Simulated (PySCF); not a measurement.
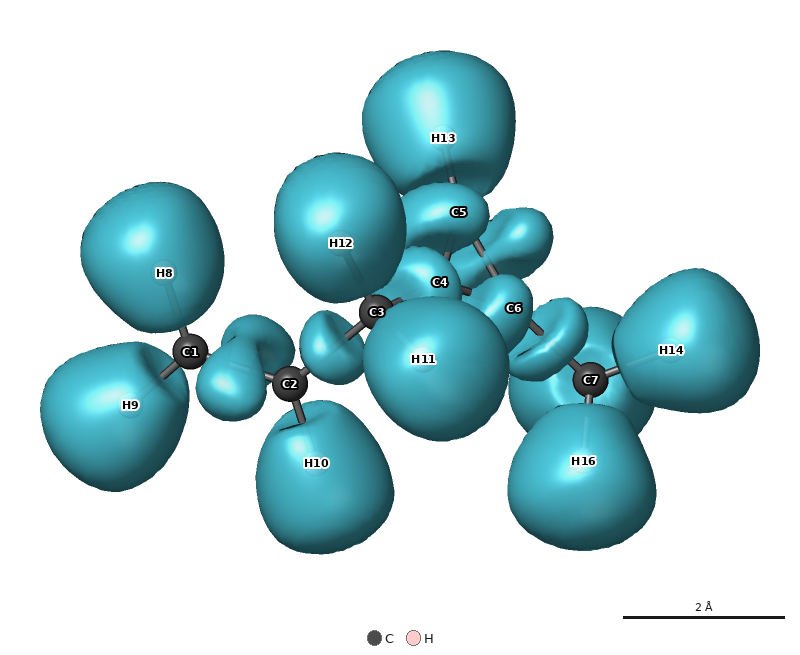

C$_{7}$H$_{9}$ (SMILES C=CCc1c[c+]1C) (charge +1). Isosurface of the ELF at 0.75 (cyan), seen at a tilt. Core shells and regions of very low density are left out.

Geometry: GFN2-xTB.

Level of theory: PySCF 2.14.0, PBE0/def2-SVPD, SCF density, gas phase.

```xyz
16

C     2.7220   -0.4055   -0.2804
C     1.5753   -0.0393   -0.8161
C     0.8506    1.2482   -0.4154
C    -0.2382    0.7642    0.3915
C    -0.7442    0.4064    1.6294
C    -1.4763    0.1079    0.5024
C    -2.6536   -0.4500   -0.1036
H     3.2142    0.1661    0.4886
H     3.2344   -1.2895   -0.6191
H     1.0891   -0.6193   -1.5856
H     0.4960    1.7511   -1.3168
H     1.5174    1.8956    0.1543
H    -0.6382    0.3810    2.6902
H    -3.4745    0.2626    0.0274
H    -2.9587   -1.3623    0.4110
H    -2.5230   -0.6284   -1.1693
```

Q: Describe the localisation domains.

A: At this value the surface marks out seven regions between bonded C–C atoms (shared pairs) and nine regions around hydrogen nuclei.

Values along some short contacts:
C–C (1.32 Å): the ELF peaks at about 0.90 between the atoms; a short, multiple covalent bond. C–H (1.07 Å): the ELF climbs to about 1 towards the hydrogen, as it does in any bond to H; an ordinary covalent bond to hydrogen.

Time and hardware: the TDDFT PBE0/def2-SVPD run behind this (16 atoms in its input) took 22 s (wall time) on one thread of Intel Xeon 6975P-C, with a peak memory of 0.86 GiB. The host was shared with other jobs.
